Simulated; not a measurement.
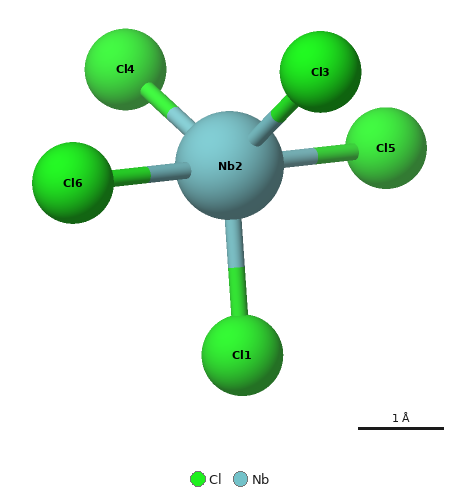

The structure (ball-and-stick view, seen at a tilt; atoms are numbered from 1 in the order of the input). Sticks mark near contacts.

## NbCl5: single-point calculation

The run: single-point calculation of NbCl5. Method and program: BCCD/def2-SV(P), RHF, core potentials def2-SV(P).

The geometry comes from this level: PBE0-D4/def2-TZVP.

### Input
```yaml
crystal:
  periodic: [false, false, false]
  atoms:
    - {symbol: Cl, position_ang: [-2.176460, -0.168870, -0.589890]}
    - {symbol: Nb, position_ang: [0.000020, -0.000000, 0.000010]}
    - {symbol: Cl, position_ang: [1.219000, -1.867930, 0.371940]}
    - {symbol: Cl, position_ang: [0.957660, 2.036860, 0.218010]}
    - {symbol: Cl, position_ang: [0.608310, -0.047250, -2.231250]}
    - {symbol: Cl, position_ang: [-0.608520, 0.047200, 2.231200]}
basis:
  gaussian:
    orbitals: def2-SV_P_.json
accuracy: low
correlation:
  method: bccd
hamiltonian:
  pseudopotentials: {relativity: none}
output: {orbitals: {seedname: orbitals}}
```

Launch command:
```bash
dft run input.yaml --threads 1 --pin off --max-ram 3480MiB --events-out events.jsonl --progress --plain --runs-dir runs
```

### Output
```
Functional definition: HF
  name "HF"
  exchange = exact_x
  correlation = 0
1108 factors; integrals over basis functions are off by at most 2.5e-4 eV
mean field evaluation 1: about -64030.4310 eV, gradient 4.7e1 eV
mean field evaluation 2: about -64030.8594 eV, gradient 4.7e1 eV
mean field evaluation 4: about -64037.6653 eV, gradient 3.1e0 eV
mean field evaluation 8: about -64037.7384 eV, gradient 4.4e-1 eV
mean field evaluation 16: about -64037.7407 eV, gradient 2.9e-6 eV
mean field -64037.74071124 eV, -2353.3435647984 hartree, gradient 2.9e-6 eV, S^2 0.000000; 0 other end points of the search recorded, 0 dependent functions left out
25 core orbitals not correlated: weight in the atoms' cores, before any rotation towards them, 1.000 or more for the frozen orbitals, at most 0.000 for the correlated occupied ones
reference -64037.74071124 eV, -2353.3435647984 hartree; 24, 24 occupied and 65, 65 virtual orbitals, 1108 factors
second order -25.71361187 eV of doubles, -0.00000000 eV of singles
cycle   1  -24.79990732 eV  change    9.1e-1 eV  update   2.3e-1
cycle   2  -25.82730790 eV  change    -1.0e0 eV  update   1.9e-1
cycle   3  -26.10926666 eV  change   -2.8e-1 eV  update   3.5e-2
cycle   4  -26.10422639 eV  change    5.0e-3 eV  update   1.9e-2
cycle   5  -26.08839508 eV  change    1.6e-2 eV  update   4.4e-3
cycle   6  -26.08412959 eV  change    4.3e-3 eV  update   2.0e-3
cycle   7  -26.08234634 eV  change    1.8e-3 eV  update   8.5e-4
cycle   8  -26.08221451 eV  change    1.3e-4 eV  update   2.6e-4
cycle   9  -26.08252780 eV  change   -3.1e-4 eV  update   1.6e-4
cycle  10  -26.08262802 eV  change   -1.0e-4 eV  update   6.0e-5
cycle  11  -26.08259793 eV  change    3.0e-5 eV  update   3.4e-5
Total energy: -64063.82330917 eV, -2354.3020825930 hartree
```

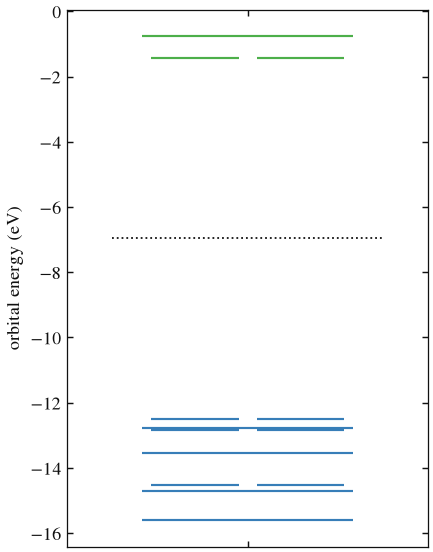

Orbital energies near the frontier (SCF reference); the dotted line parts filled from empty levels, and levels within 0.02 eV of each other stand side by side. Highest filled −12.50 eV, lowest empty −1.42 eV, 11.08 eV apart.

### Key numbers

| quantity | value |
| --- | --- |
| outcome | converged |
| total energy | −2354.302083 hartree |
| SCF energy | −2353.343565 hartree |
| MP2 energy | −2354.288523 hartree |
| correlation energy | −0.958518 hartree |
| basis functions | 114 |
| T1 diagnostic | 0.015 |
| SCF solution under orbital rotations | stable |
| HOMO of the SCF reference | −12.50 eV |
| LUMO of the SCF reference | −1.42 eV |
| hardware | 1 thread of Arm Neoverse V2, 24 GiB of memory available, shared host |
| wall time | 20 s |
| peak memory | 0.66 GiB |

The input asks for low accuracy.
